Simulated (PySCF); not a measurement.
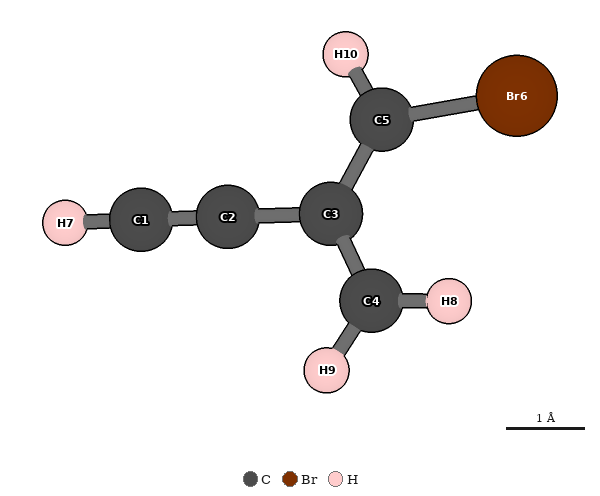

**Figure 1.** The input geometry (ball-and-stick view, seen at an oblique angle; atoms are numbered from 1 in the order of the input). Bond lengths as drawn: Br–C 1.87 Å, C–C 1.20 to 1.43 Å and C–H 1.05 to 1.08 Å.

C5H4Br: EPR calculation

System: C5H4Br, multiplicity 2.
Method: UKS B3LYP, def2-TZVP-core on Br, pcH-1 on C H, non-relativistic, mean-field spin-orbit, GIAO (PySCF 2.14.0).

It belongs to a series of runs on one base structure; here: H removed from sp3 C.

## The input
```
{"job": {"kind": "epr", "basis": "pcH-1"}, "charge": 0, "multiplicity": 2}
C      1.447696    -1.926248     0.075688
C      0.717095    -0.976002     0.045469
C     -0.157945     0.149969     0.009328
C     -1.422728     0.029562     0.521774
C      0.381628     1.299030    -0.562763
Br    -0.560984     2.900430    -0.732334
H      2.082489    -2.760880     0.106543
H     -2.107572     0.858713     0.511954
H     -1.758858    -0.898702     0.944627
H      1.388061     1.328782    -0.942813
```

The first line tells a small driver script what to run in PySCF; the rest is the geometry in Å.

Launch command:
```bash
OMP_NUM_THREADS=1 python <driver script> task.json out
```

## What the program printed
```
UKS, coarse grid
  cycle   1  E = -2766.94675721  |g| = 1.59e+00
  cycle   2  E = -2766.91951609  |g| = 6.63e-01
  cycle   3  E = -2766.92622965  |g| = 4.64e-01
  cycle   4  E = -2767.00918627  |g| = 1.69e-01
  cycle   5  E = -2767.02355706  |g| = 3.08e-02
  cycle   6  E = -2767.02400794  |g| = 1.82e-02
  cycle   7  E = -2767.02419212  |g| = 1.00e-02
  cycle   8  E = -2767.02426047  |g| = 3.86e-03
  cycle   9  E = -2767.02427728  |g| = 1.95e-03
  cycle  10  E = -2767.02428486  |g| = 5.78e-04
UKS, final grid
  cycle   1  E = -2767.02429652  |g| = 4.17e-04
  cycle   2  E = -2767.02429661  |g| = 5.38e-04
  cycle   3  E = -2767.02429676  |g| = 1.75e-04
  cycle   4  E = -2767.02429680  |g| = 1.73e-04
  cycle   5  E = -2767.02429684  |g| = 5.41e-05
  cycle   6  E = -2767.02429685  |g| = 4.02e-05
  cycle   7  E = -2767.02429685  |g| = 1.15e-05
E = -2767.02429685 Eh   <S^2> = 0.7834 (exact 0.7500)
g shifts (ppm)      1          2          3
  rmc          -156       -156       -156
  gc             -6         37         35
  oz_so       -2377      10241      15825
  total       -2538      10123      15705
hyperfine (MHz)  atom isotope    a_iso     a_fc   dipolar eigenvalues
    0   13C      -6.36      -6.37    -10.23      3.12      7.11
    1   13C      13.02      13.03     -3.30     -0.49      3.79
    2   13C     -48.97     -49.02    -28.47     11.20     17.26
    3   13C      51.97      52.14    -48.91    -47.35     96.26
    4   13C      75.82      73.84    -55.82    -54.21    110.03
    5  79Br       4.23       8.89    -93.86    -46.06    139.92
    6    1H       5.86       5.86     -1.37     -0.47      1.84
    7    1H     -38.80     -38.80    -20.33     -1.62     21.95
    8    1H     -40.39     -40.36    -23.79     -0.71     24.49
    9    1H     -44.98     -45.37    -26.05     -1.50     27.56
```

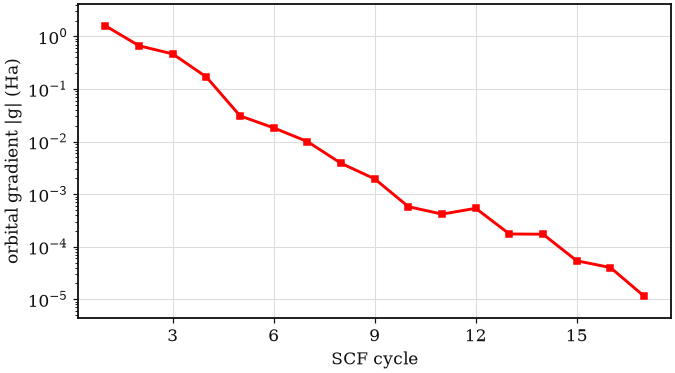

**Figure 2.** Convergence of the self-consistent field: orbital gradient |g| against the SCF cycle. All cycles printed in the log are drawn one after another.

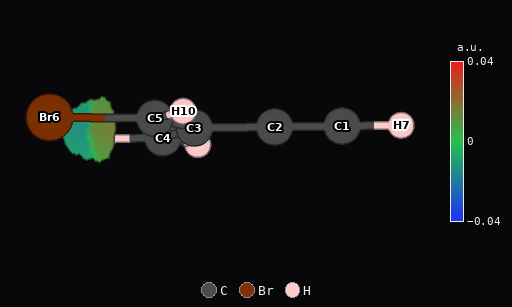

**Figure 3.** Non-covalent interaction (NCI) plot: the surface where the reduced density gradient is 0.6, for densities under 0.05 a.u., coloured by sign(λ₂)ρ; seen from the side.

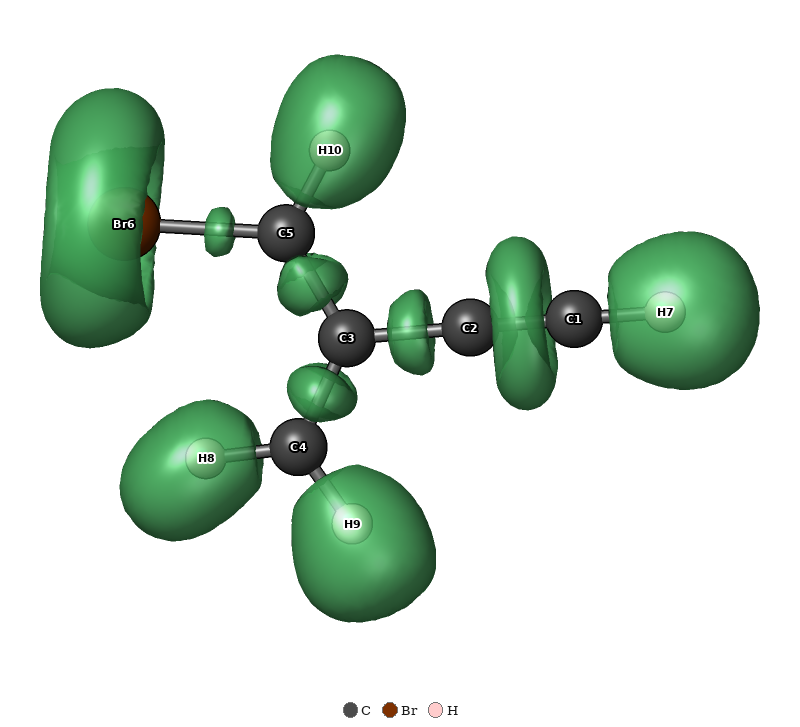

**Figure 4.** Isosurface of the electron localisation function at 0.8 (green), seen face on. Core shells and regions of very low density are left out. Profiles from the grid: C–C (1.20 Å): the ELF peaks at about 0.85 between the atoms; a multiple bond by its length, whose ELF region spreads away from the axis.

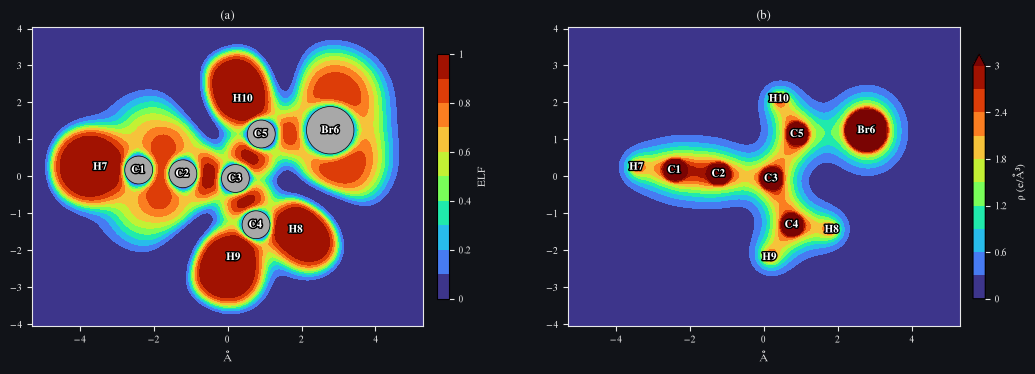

**Figure 5.** (a) ELF; (b) electron density on the molecular plane. Grey discs, where drawn, cover atomic cores. Atoms in the plane: C, Br and H. C–C (1.20 Å): ρ at the midpoint is about 2.8 e/Å³; the ELF peaks at about 0.85 between the atoms (a double or triple bond). C–C (1.37 Å): ρ is about 2.2 e/Å³ halfway; the ELF peaks at about 0.95 between the atoms, which marks a shared electron pair.

## Key numbers

```tsv
quantity	value
outcome	converged
total energy	−2767.024297 hartree
⟨S²⟩	0.783
isotropic g	2.0101
hardware	1 CPU thread, shared host
wall time	97 s
peak memory	1.1 GiB
```

Hardware: one thread of Arm Neoverse V2. The machine was shared with other jobs.
